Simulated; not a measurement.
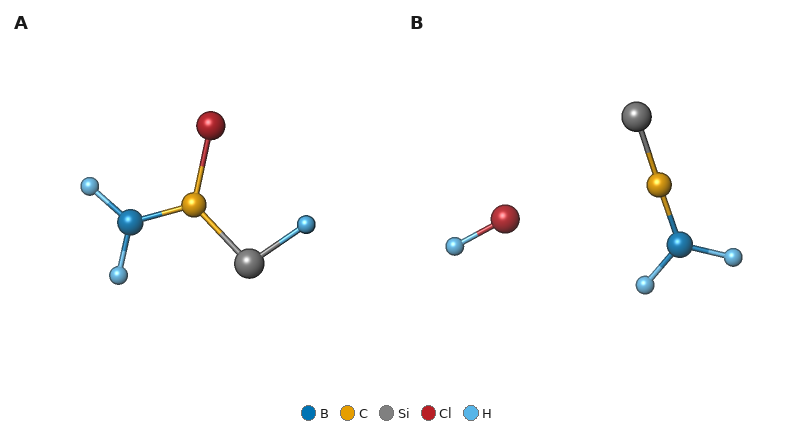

2 stationary structures of one formula. Charge −1, singlet. Geometries: PBE0-D4/def2-TZVPD. Electronic energies: r2SCAN-D4/def2-TZVPPD, without zero-point energy. No frequency run is at hand to confirm each as a minimum. Each is one conformer, not always the lowest.

Which structure is the most stable?

Answer. A is lowest (Cs); B lies 22.2 kcal/mol above it (Cs).

Give E(B) − E(A) in kcal/mol at these levels too: RHF-CCSD(T) (frozen core)/def2-TZVPPD; B3LYP-D4/def2-TZVPPD; ωB97M-V/def2-TZVPPD; r2SCAN-D4/def2-TZVPPD; PBE0-D4/def2-TZVPD; PBE0-D4/def2-TZVPPD; PBE-D4/def2-TZVPPD.

```tsv
level	E(B) − E(A) (kcal/mol)
RHF-CCSD(T) (frozen core)/def2-TZVPPD	+19.0
B3LYP-D4/def2-TZVPPD	+21.9
ωB97M-V/def2-TZVPPD	+23.8
r2SCAN-D4/def2-TZVPPD	+22.2
PBE0-D4/def2-TZVPD	+25.5
PBE0-D4/def2-TZVPPD	+25.2
PBE-D4/def2-TZVPPD	+22.3
```

Timing: 14 timed runs behind this (inputs of 7 atoms) took 2.5 to 69 s of wall time each (median 4.5 s), on 2 threads of Arm Neoverse V2. The hosts were shared, and the program was a development build.
